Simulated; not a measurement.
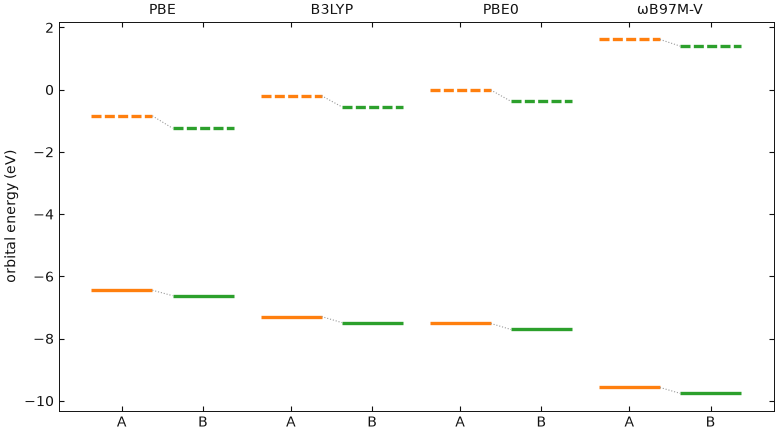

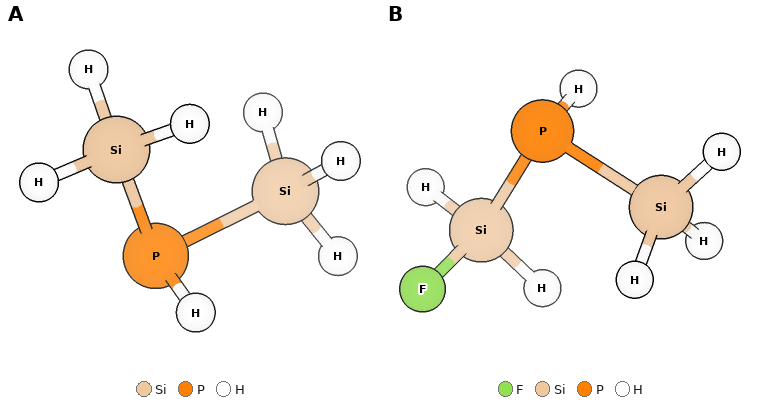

One change: A, Si₂PH₇ (SMILES [SiH3]P[SiH3]), becomes B, Si₂PH₆F (SMILES F[SiH2]P[SiH3]). H on Si is replaced by F. HOMO (solid) and LUMO (dashed) computed in def2-TZVPP at PBE0-D4/def2-TZVP geometries, both minima by their frequencies, gas phase. Empty levels above zero depend strongly on the basis.

### What does the change do to HOMO and LUMO?

PBE: the HOMO falls by 0.18 eV, the LUMO falls by 0.40 eV, and the separation goes from 5.61 to 5.38 eV. B3LYP: the HOMO falls by 0.19 eV, the LUMO falls by 0.36 eV, and the separation goes from 7.10 to 6.93 eV. PBE0: the HOMO falls by 0.20 eV, the LUMO falls by 0.37 eV, and the separation goes from 7.51 to 7.33 eV. ωB97M-V: the HOMO falls by 0.19 eV, the LUMO falls by 0.22 eV, and the separation goes from 11.19 to 11.16 eV.

### Do the functionals agree on the effect?

They agree on the direction for both levels; the HOMO shift lies between −0.20 and −0.18 eV and the LUMO shift between −0.40 and −0.22 eV, while the separations themselves differ by up to 5.8 eV between functionals.

Note: one conformer of each flexible molecule.
